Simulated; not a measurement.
# Layer-resolved density of states of O/Pb(100)

The density of states of O/Pb(100), projected onto the atoms of each layer (PBEsol, 5 × 5 k-points in the plane). Symbols along the top name the layers, the dashed line is the Fermi level. The brightest or darkest 1 % of values share one colour.

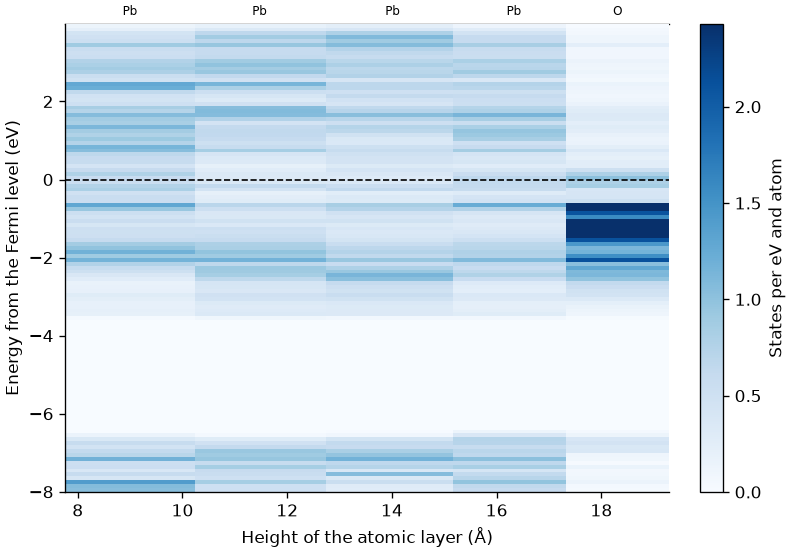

The filled O states in this window gather around −1.0 eV: 61 % of them lie within 0.75 eV of it. Within 1 eV of the Fermi level the O layer at 18.3 Å (one atom a cell, where full layers have four) has the most states, 0.91 per eV and atom, and the Pb layer at 11.5 Å the fewest, 0.42. There is one O atom to 49.0 Å² of surface. O sits on the upper face alone, on top of metal atoms; whether it would rather sit elsewhere isn't told here. The lower face is bare. Spin–orbit coupling is left out.

Values given without a source come from calculations.

Cost of the run (relaxation of atoms and DOS, PBEsol, Pb16O, 17 atoms, k-mesh 5×5×1, cutoff 420 eV): 2.2 min of wall time on 4 threads of Arm Neoverse V2, shared host.
